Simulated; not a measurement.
## Single-point calculation of Cd2Hg

The run: single-point calculation of Cd2Hg (I4/mmm, 3 atoms in the cell). Method and program: DFT, PBE, all-electron LAPW, Dirac equation with spin-orbit coupling.

It belongs to a series of runs on one base structure; here: spin-orbit coupling on, LAPW.

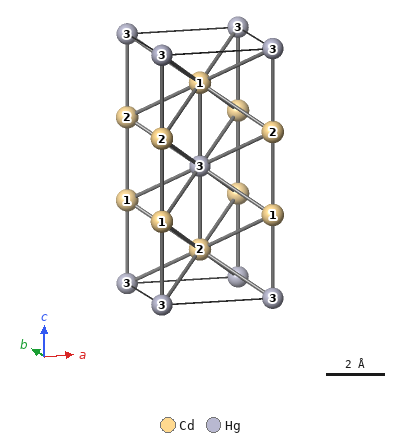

The input geometry (ball-and-stick view of the cell 2 times as large as that of the calculation, set on its symmetry axes, seen slightly off an axis; atoms are numbered from 1 in the order of the input).

The input:
```yaml
crystal:
  lattice:
    - [-2.0144989267, 2.0144989267, 4.4121586356]
    - [2.0144989267, -2.0144989267, 4.4121586356]
    - [2.0144989267, 2.0144989267, -4.4121586356]
  atoms:
    - { symbol: Cd, position: [0.3337430479, 0.3337430479, 0.0] }
    - { symbol: Cd, position: [0.6662569521, 0.6662569521, 0.0] }
    - { symbol: Hg, position: [0.0, 0.0, 0.0] }
kpoints:
  mp_grid: { grid: [13, 13, 13] }
  band_path:
    path:
      - [0.0, 0.0, 0.0]
      - [0.0, 0.0, 0.5]
      - [0.25, 0.25, 0.25]
      - [0.0, 0.5, 0.0]
      - [0.0, 0.0, 0.0]
      - [0.5, 0.5, -0.5]
      - [0.3021160932, 0.6978839068, -0.3021160932]
      - [-0.3021160932, 0.3021160932, 0.3021160932]
      - [0.0, 0.0, 0.0]
    npoints: 8
scf:
  occupations: { method: fermi_dirac, width: 0.05 }
hamiltonian:
  xc: pbe
  pseudopotentials: { kind: all_electron, lapw: { basis_error: 0.0005 } }
output:
  forces: true
  stress: true
  eigenvalues: true
magnetization:
  noncollinear: true
  spin_orbit: true
```

Machine: 1 thread of Intel Xeon @ 2.50GHz (Skylake/Cascade Lake), 16 GiB of memory available, shared host.

Launched with:
```bash
dft run input.yaml --threads 1 --pin off --max-ram 3072MiB --backend cpu --events-out ev --progress --plain --runs-dir out
```

Output:
```
LAPW: plane waves up to 8.116 Å⁻¹, error target 5.0e-4 eV per atom; Dirac's equation on spinors; Cd in spheres of 1.463 Å, 20 of its electrons in bands; Hg in spheres of 1.482 Å, 44 of its electrons in bands (how accurate: hamiltonian.pseudopotentials.lapw.basis_error, Limitations)
Engine: dft, x86_64-unknown-linux-gnu
Pseudopotentials: kind: all_electron
Pseudopotential: Cd, LAPW, valence charge 20, lapw/all_electron/dirac/gaussian/Cd, Dirac's equation, gaussian nucleus
Pseudopotential: Hg, LAPW, valence charge 44, lapw/all_electron/dirac/gaussian/Hg, Dirac's equation, gaussian nucleus
Functional definition: PBE
  parameter kappa = 0.804
  parameter beta = 0.06672455060314922
  exchange = pbe_x(kappa = kappa, mu = beta*pi^2/3)
  correlation = pbe_c(beta = beta)
non-collinear run that drives no moment, with spin-orbit: no starting moment large enough to seed its density (crystal.atoms[].spin), no starting occupations that ask for one, no magnetisation constraint and no magnetic field, so the semilocal B_xc is pinned to zero
name one with --spill-dir DIR, on a local disk that has 312.7 MiB free on top of a fifth of its size, which is kept free (a 1 TiB disk: 205.11 GiB free)
with nothing else changed it takes a maximum of at least 3.01 GiB, with nothing to spare, and 3.31 GiB leaves up to a tenth: --max-ram 3.31GiB where that set the maximum, else more of the term that did, and with no share typed, where 3.31 GiB is over 0.88 of the host's memory or its container's limit, a share of 0.88 or more that holds the maximum too (--max-ram-frac F), where one does; The budget is ten elevenths of this run's memory maximum, which was set by `override`, `--max-ram`. Only more of that lifts it, as far as the next of its terms, where there is one: `probe`, the memory found free on the host or within its container's limit (plus what this process already holds); `hard-limit-fraction`, `--max-ram-frac`'s share of the host's memory or its container's limit, at most the whole. Or run on fewer --threads (every phase holds memory for each worker), or reduce the deck (k-points, bands, cutoff, basis.xc_grid; a resume cannot: its deck is fixed); --dry-run prints the memory plan (there is none under scf.eigensolver.kind: dense, nor of a phonons: deck that is refused for the q-mesh of its integrals; under relax.cell it leaves out what runs after the relaxation; the manual's page Python interface lists what else it leaves out, under The engine at run.memory_plan())
```

What the run reported:

```csv
quantity,value
outcome,refused by the program
space group (tolerance 0.01 Å),I4/mmm (139)
```

The program refused the input: “memory limit exceeded: the `scf loop` phase needs 3.00 GiB against the run's memory maximum of 3.00 GiB; largest carriers: full-potential states 1.43 GiB, wavefunctions 0.69 GiB, full-potential basis 0.43 GiB, unmodelled-tail allowance 0.28 GiB, eigensolver slots 0.06 GiB …”

The run behind this (3 atoms in its input) lasted 3 s of wall time on one thread of Intel Xeon Platinum 8259CL (Skylake/Cascade Lake). The machine was shared with other jobs. The program was a development build.
